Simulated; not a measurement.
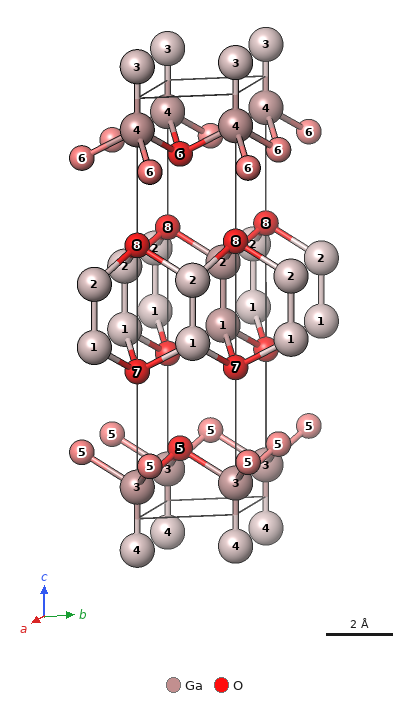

The input geometry (ball-and-stick view of the cell of the calculation, seen slightly off an axis; neighbours outside the cell are drawn fainter; atoms are numbered from 1 in the order of the input). An atom can appear more than once, as a periodic image.

# Run report: GaO, single-point calculation

The run: single-point calculation of GaO (P-6m2, 8 atoms in the cell). Method and program: DFT PBE, scalar-relativistic, plane waves, PAW, no spin polarisation.

Figures and captions count atoms from 1; the log counts them from 0 in places.

**Output**
```
Engine: dft, x86_64-unknown-linux-gnu
Pseudopotentials: kind: paw
Pseudopotential: Ga, paw, valence charge 13, recommended cutoff 420 eV (normal), Ga.paw
Pseudopotential: O, paw, valence charge 6, recommended cutoff 420 eV (normal), O.paw
Functional definition: PBE
  parameter kappa = 0.804
  parameter beta = 0.06672455060314922
  exchange = pbe_x(kappa = kappa, mu = beta*pi^2/3)
  correlation = pbe_c(beta = beta)
Crystal: 8 atoms, lattice volume = 107.075 Å³
Basis set: ecut = 420 eV, 2083 PW (Γ), exchange–correlation on 48×48×180 points (8 copies of the dense FFT grid, shifted against one another)
Bands: 46, of which v1, the nominal top of the filled ones, is band 38 counted from 1 (37 counted from 0)
Symmetry: 12 space group operations
Space group: P-6m2 (ITA 187), of the structure as read, at distance tolerance 4.7e-5 Å
k-points: 14 of 72 (time reversal used)
Non-local potential: Ga, projectors of the file, l = 0: 2, l = 1: 2, l = 2: 3, l = 3: 1
Non-local potential: O, projectors of the file, l = 0: 2, l = 1: 2, l = 2: 1
PAW form: soft (Blöchl's): semilocal exchange-correlation on the pseudo side does not see the compensation charge
PAW one-centre angular grid: Ga, 590 points (default); XC on 64 Gauss nodes
PAW one-centre angular grid: O, 110 points (default); XC on 64 Gauss nodes
Initial density: superposition of atomic densities (neutral atoms: chi_scale 0, normalization atom), corrected by the library's trained network
Initial wavefunctions: pseudopotential atomic-orbital guess
Functional: x = pbe(κ = 0.804, μ = 0.2195149727645171), c = pbe(β = 0.06672455060314922)
SCF iter   1: F=—  HF=-17398.778047 eV  |F-HF|=—  |Δ(HF+E_count)|=         —  Δρ=4.66e-3  dr2=6.15e-2  ethr=1.77e-3  ⟨swp⟩=7.1  Hψ=2409  notcnv=0
preconditioner: auto → Resta (q_TF=auto, 2.577 Å⁻¹)  ε∞=4.8  [insulator: Δε(μ)=1.780 eV  Ē_g=16.075 eV  σ=0.100 eV  W_gap=1.00  n_scr=40 (ndim 8)  ℏωp=31.3 eV  f_vac=0.119  D(μ)=0.00/eV (n_scr^D=0)  ε∞_Penn≈4.8]
SCF iter   2: F=—  HF=-17398.766811 eV  |F-HF|=—  |Δ(HF+E_count)|=   1.12e-2  Δρ=2.79e-3  dr2=1.07e-2  ethr=8.09e-5  ⟨swp⟩=2.2  Hψ=1007  notcnv=0  defer=20
SCF iter   3: F=—  HF=-17398.764248 eV  |F-HF|=—  |Δ(HF+E_count)|=   2.56e-3  Δρ=1.34e-3  dr2=4.85e-3  ethr=1.40e-5  ⟨swp⟩=2.1  Hψ=1014  notcnv=0  defer=8
automatic band count: iteration 3 solves 44 bands in place of 46: the levels show a gap, and the empty bands left out lie too high to hold charge; the band table lists the bands solved (type scf.n_extra_bands for more)
SCF iter   4: F=—  HF=-17398.763375 eV  |F-HF|=—  |Δ(HF+E_count)|=   8.73e-4  Δρ=4.22e-4  dr2=2.53e-4  ethr=6.38e-6  ⟨swp⟩=2.0  Hψ=768  notcnv=0  defer=8
SCF iter   5: F=—  HF=-17398.763431 eV  |F-HF|=—  |Δ(HF+E_count)|=   5.56e-5  Δρ=1.17e-4  dr2=1.78e-5  ethr=3.33e-7  ⟨swp⟩=2.2  Hψ=867  notcnv=0  defer=8
SCF iter   6: F=—  HF=-17398.763512 eV  |F-HF|=—  |Δ(HF+E_count)|=   8.07e-5  Δρ=8.40e-5  dr2=7.13e-6  ethr=2.35e-8  ⟨swp⟩=2.0  Hψ=1132  notcnv=0  defer=8
SCF iter   7: F=—  HF=-17398.763510 eV  |F-HF|=—  |Δ(HF+E_count)|=   1.29e-6  Δρ=2.96e-5  dr2=1.11e-6  ethr=9.38e-9  ⟨swp⟩=2.0  Hψ=1116  notcnv=0  defer=8
SCF iter   8: F=—  HF=-17398.763510 eV  |F-HF|=—  |Δ(HF+E_count)|=   1.29e-7  Δρ=1.02e-5  dr2=2.07e-7  ethr=1.47e-9  ⟨swp⟩=2.0  Hψ=819  notcnv=0  defer=8
SCF iter   9: F=—  HF=-17398.763510 eV  |F-HF|=—  |Δ(HF+E_count)|=   3.07e-8  Δρ=1.05e-5  dr2=1.40e-7  ethr=1.32e-10  ⟨swp⟩=7.9  Hψ=2612  notcnv=0
SCF iter  10: F=-17398.763510 eV  HF=-17398.763510 eV  |F-HF|=6.04e-10  |Δ(HF+E_count)|=   5.18e-8  Δρ=2.20e-6  dr2=9.57e-9  ethr=1.32e-10  ⟨swp⟩=4.5  Hψ=2274  notcnv=0
SCF 1 converged in 10 iterations: F = -17398.763510 eV  dr2 = 9.57e-9
  greatest PAW one-centre occupation: 0.995 electrons in one spin orbital (limit 2), on the Ga atom at site 3 (counted from 0), in its partial waves of l = 2
```

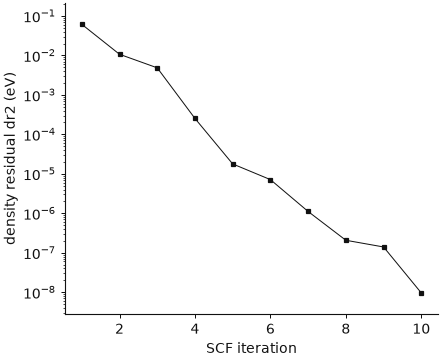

Convergence of the self-consistent field: density residual dr2 against the SCF iteration. The residual falls at every step.

```
SCF converged after 10 iterations
Free energy (F): -17398.763510 eV
Harris-Foulkes:  -17398.763510 eV  (|F-HF|=6.04e-10)
Internal energy: -17398.763510 eV  (E = F + TS)
E sigma→0 (E₀):  -17398.763510 eV
Fermi energy:    7.593494 eV
--- Per-component energies (eV) ---
  E_band       = -275.969255
  E_kinetic    = 1158.781209
  E_local      = -10034.367004  (includes V_loc(G=0)·N_el)
  E_nonlocal   = 1894.182780
  E_hartree    = 4549.499392
  E_xc         = -572.540845
  E_vxc        = -609.835105  (∫ρ·V_xc dr)
  E_paw        = -8584.801275  (= ΣΔE_a)
  E_vpaw       = -1783.737554  (= ΣTr[D̂ρ^β])
  E_aug_tail   = 0.009031  (compensation charges beyond the density's cutoff)
  E_ewald      = -5809.526797
  E_smearing   = -0.000000  (= −TS)
  E_closure    = -0.000000  (closes the sum)
  Σ components = -17398.763510   (vs F -17398.763510, Δ=0.00e0)
--- Forces (eV/Å), atoms counted from 1 ---
  atom   1  Ga    -0.00000000    -0.00000000   -11.11231317
  atom   2  Ga    -0.00000000    -0.00000000    11.11231317
  atom   3  Ga    -0.00000000    -0.00000000    11.11526235
  atom   4  Ga    -0.00000000    -0.00000000   -11.11526235
  atom   5  O      0.00000000    -0.00000000    -2.44214555
  atom   6  O      0.00000000    -0.00000000     2.44214555
  atom   7  O      0.00000000     0.00000000     2.43905465
  atom   8  O      0.00000000     0.00000000    -2.43905465
  max |Σ_I F_I| component: 3.15e-16 eV/Å
--- Stress (GPa, compression-positive) ---
       -6.162126       0.000000       0.000000
       -0.000000      -6.162126       0.000000
        0.000000      -0.000000      38.453285
  P = ⅓ Tr σ = 8.7097 GPa (87.097 kbar)
--- Band table (eV; the first three rows and the last of 14) ---
  k-point 0: bands = ["-11.1739", "-11.0218", "-11.0199", "-10.8605", "-8.3577", "-8.3045", "-7.7587", "-7.7587", "-7.7065", "-7.7065", "-7.4601", "-7.4601", "-7.4083", "-7.4083", "-7.3184", "-7.3184", "-7.2666", "-7.2666", "-6.9370", "-6.9370", "-6.8848", "-6.8848", "-6.7946", "-6.7373", "-1.8765", "-1.7298", "3.3702", "4.0670", "5.5018", "5.5018", "5.5823", "5.5823", "5.5856", "5.5856", "5.6010", "5.6668", "5.6668", "6.7414", "8.7501", "9.6969", "11.8373", "12.2708", "15.8455", "15.8455"]
  k-point 1: bands = ["-11.1460", "-11.1107", "-10.9273", "-10.8921", "-8.3575", "-8.3046", "-7.7588", "-7.7588", "-7.7065", "-7.7065", "-7.4601", "-7.4601", "-7.4083", "-7.4083", "-7.3184", "-7.3184", "-7.2666", "-7.2666", "-6.9370", "-6.9370", "-6.8848", "-6.8848", "-6.7924", "-6.7397", "-1.8307", "-1.7780", "3.6365", "3.6908", "5.5102", "5.5102", "5.5470", "5.5470", "5.6212", "5.6212", "5.6578", "5.6578", "6.1500", "6.2070", "9.2220", "9.2773", "12.0492", "12.1034", "15.8472", "15.8472"]
  k-point 2: bands = ["-11.0164", "-10.8936", "-10.8769", "-10.7495", "-8.3483", "-8.2952", "-7.7692", "-7.7672", "-7.7170", "-7.7149", "-7.4345", "-7.4067", "-7.3825", "-7.3548", "-7.2780", "-7.2740", "-7.2262", "-7.2222", "-6.9446", "-6.9177", "-6.8924", "-6.8654", "-6.7395", "-6.6824", "-1.4313", "-1.3169", "3.4094", "3.5564", "4.3044", "4.4774", "4.5602", "5.1633", "5.2284", "5.3329", "5.3651", "5.4718", "5.9939", "6.6636", "10.0571", "10.5821", "12.3945", "12.7716", "13.5258", "13.6248"]
  k-point 13: bands = ["-10.5119", "-10.4612", "-10.4596", "-10.4089", "-8.3150", "-8.2622", "-7.8957", "-7.8435", "-7.7408", "-7.6886", "-7.3390", "-7.2872", "-7.1947", "-7.1429", "-7.0738", "-7.0355", "-7.0218", "-6.9834", "-6.8482", "-6.7960", "-6.6785", "-6.6257", "-6.4330", "-6.3808", "0.4880", "0.5373", "2.0015", "2.0583", "2.3016", "2.3810", "3.1799", "3.2561", "4.0865", "4.1606", "4.8973", "5.0816", "5.2487", "5.4263", "8.9113", "8.9487", "10.6697", "10.7252", "13.7258", "13.7774"]
```

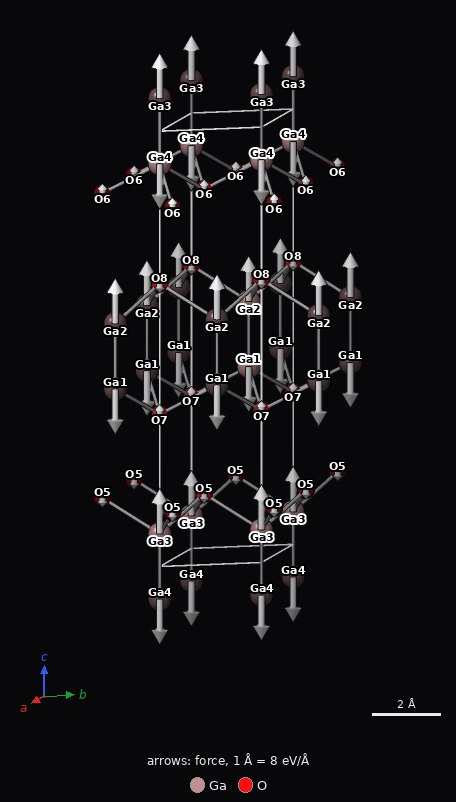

Forces on the atoms as white arrows (ball-and-stick view of the cell of the calculation, seen slightly off an axis; neighbours outside the cell are drawn fainter; atoms are numbered from 1 in the order of the input). The largest act on Ga3, Ga4 (11.12 eV/Å); Ga1, Ga2 (11.11 eV/Å). The geometry is not a stationary point of this energy.

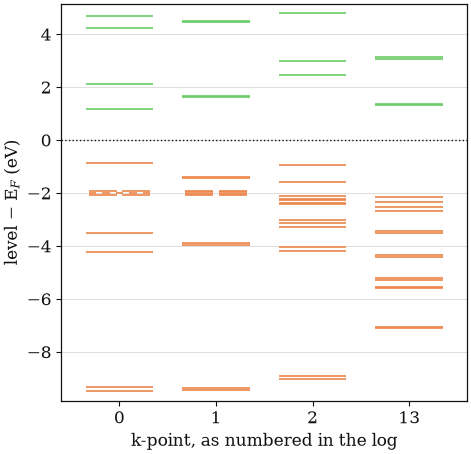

Kohn–Sham levels near the Fermi level (dotted) at the few k-points that the log prints; levels within 0.02 eV of each other stand side by side. Among these points the highest filled and lowest empty levels are 2.01 eV apart; the gap on the full mesh, 1.71 eV, has an edge at a point that isn't printed.

The run was set up as follows.

**Input file**
```yaml
crystal:
  lattice:
    - [3.0748270013, 0.0, 0.0]
    - [-1.5374135007, 2.6628782954, 0.0]
    - [0.0, 0.0, 13.077261157]
  atoms:
    - { symbol: Ga, position: [0.3333333333, 0.6666666667, 0.425] }
    - { symbol: Ga, position: [0.3333333333, 0.6666666667, 0.575] }
    - { symbol: Ga, position: [0.0, 0.0, 0.075] }
    - { symbol: Ga, position: [0.0, 0.0, 0.925] }
    - { symbol: O, position: [0.6666666667, 0.3333333333, 0.15] }
    - { symbol: O, position: [0.6666666667, 0.3333333333, 0.85] }
    - { symbol: O, position: [0.0, 0.0, 0.35] }
    - { symbol: O, position: [0.0, 0.0, 0.65] }
basis:
  ecutwfc: 420
kpoints:
  mp_grid: { grid: [6, 6, 2] }
hamiltonian:
  xc: pbe
scf:
  occupations: { method: gaussian, width: 0.1 }
output:
  forces: true
  stress: true
  eigenvalues: true
```

Launch command:
```bash
dft run input.yaml --threads 4 --pin off --max-ram 12288MiB --backend cpu --events-out ev --progress --plain --runs-dir out
```

**Key numbers**

- outcome: converged
- space group (tolerance 0.01 Å): P-6m2 (187)
- electrons treated: 76
- free energy: −17398.7635 eV
- Fermi energy: 7.593 eV
- gap on the k-point mesh: 1.71 eV
- pressure: 8.71 GPa
- largest force (length of the vector): 11.115 eV/Å
- hardware: 4 threads of AMD EPYC (Zen 3), 192 GiB of memory available, shared host
- wall time: 2.2 s (CPU time 7.4 s)
- peak memory: 0.42 GiB
